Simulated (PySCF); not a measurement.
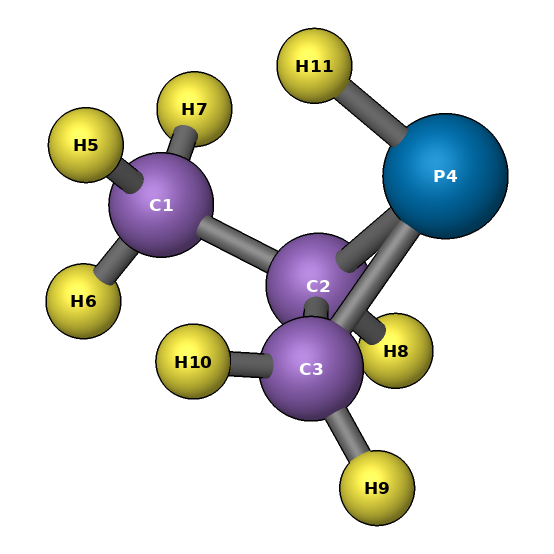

The geometry was computed by an optimisation with GFN2-xTB. No frequency run is at hand to confirm it as a minimum. Properties computed with GIAO PBE0/pcSseg-1 NMR shielding, non-relativistic, gas phase (PySCF 2.14.0). Principal shieldings σ11 ≤ σ22 ≤ σ33, span Ω = σ33 − σ11, skew κ = 3(σiso − σ22)/Ω.

Give the shielding tensors of the P atoms.

| atom | σ11 | σ22 | σ33 | σiso | Ω | κ |
| --- | --- | --- | --- | --- | --- | --- |
| P4 | 376.2 | 501.6 | 935.9 | 604.6 | 559.7 | 0.55 |

Shieldings and span in ppm.

The geometry is semi-empirical. Around P such bond lengths and angles can be off by a tenth of an ångström or more and by several degrees, and values that hang on the shape move with them.

Cost: the PBE0/pcSseg-1 NMR shielding run behind this (11 atoms in its input) took 7.6 s on one thread of Arm Neoverse V2, with a peak memory of 0.5 GiB. The host was shared with other jobs, which can slow a run.
